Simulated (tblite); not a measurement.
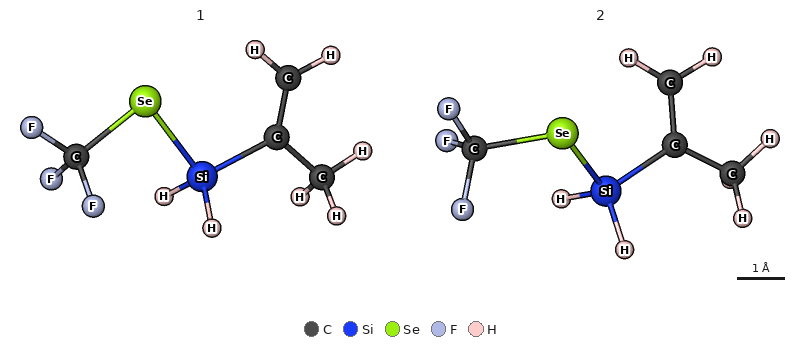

Two geometries of C4H7F3SeSi, drawn at one scale. One is the start of a relaxation, the other its converged end. The picture is a ball-and-stick view, seen at a tilt.

Theory: tblite, GFN2-xTB geometry optimisation, gas phase. 

> Which geometry has the lower energy?

Structure 1 is the relaxed one. The atom that moves furthest after the best rigid fit is the Se atom (0.93 Å). Largest moves by element: Se 0.93 Å, F 0.83 Å, H 0.83 Å, C 0.53 Å, Si 0.33 Å. Near-neighbour distances that change, for instance: C–F 1.397 → 1.326 Å, C–C 1.455 → 1.497 Å, C–F 1.376 → 1.338 Å, C–H 1.125 → 1.088 Å. Among the angles between lasting bonds that change: Si–Se–C 108.0° → 93.5°, C–C–Si 122.8° → 115.5°, C–C–H 115.2° → 122.4°. Among other motions, groups turn about C–Si by about 35°, C–C by about 30°, Se–Si by about 30°. Over 122 geometry steps the energy falls by 57.5 kJ/mol.

Timing: the GFN2-xTB geometry optimisation behind this (16 atoms in its input) took 1.1 s of wall time on one thread of Arm Neoverse V1, with a peak memory of 0.18 GiB. The host was shared with other jobs.
